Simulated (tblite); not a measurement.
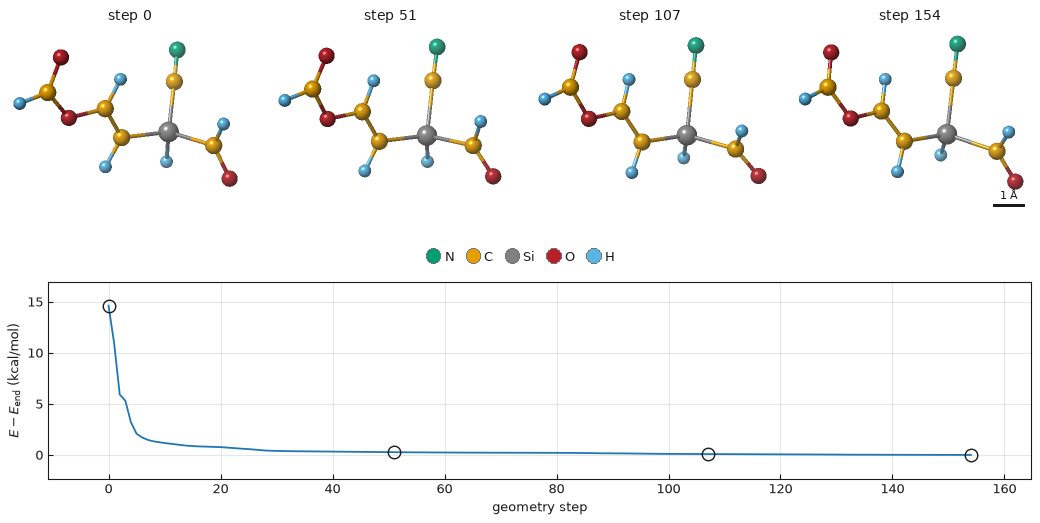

Frames of a relaxation of C5H5NO3Si, marked on the history of the run. Style: ball-and-stick. Shown at a tilt.

Level of theory: GFN2-xTB geometry optimisation, gas phase (tblite 0.8.0). 

> Describe the path.

After 154 geometry steps the energy has fallen by 14.6 kcal/mol. The largest moves after the best rigid fit, 0.81 Å, are those of O and H atoms. By element the largest moves are H 0.81 Å, O 0.81 Å, N 0.70 Å, C 0.40 Å, Si 0.10 Å. Some distances before and after: C–Si 1.861 → 1.932 Å, C–Si 1.807 → 1.876 Å, C–O 1.251 → 1.191 Å, C–H 1.061 → 1.112 Å. Among the angles between lasting bonds that change: O–C–H 118.2° → 108.1°, O–C–H 123.2° → 114.9°, C–Si–H 106.5° → 114.3°. Among other motions, groups turn about C–Si by about 35°. From step 0 to 51: the N atom moves most (0.33 Å), energy −14.4 kcal/mol. From step 51 to 107: O and H atoms move most (0.43 Å), energy −0.18 kcal/mol. From step 107 to 154: an O atom moves most (0.40 Å), energy −0.09 kcal/mol.

Timing: the GFN2-xTB geometry optimisation behind this (15 atoms in its input) took 3.9 s of wall time on one thread of Intel Xeon at 2.5 GHz, with a peak memory of 0.18 GiB. The host was shared with other jobs.
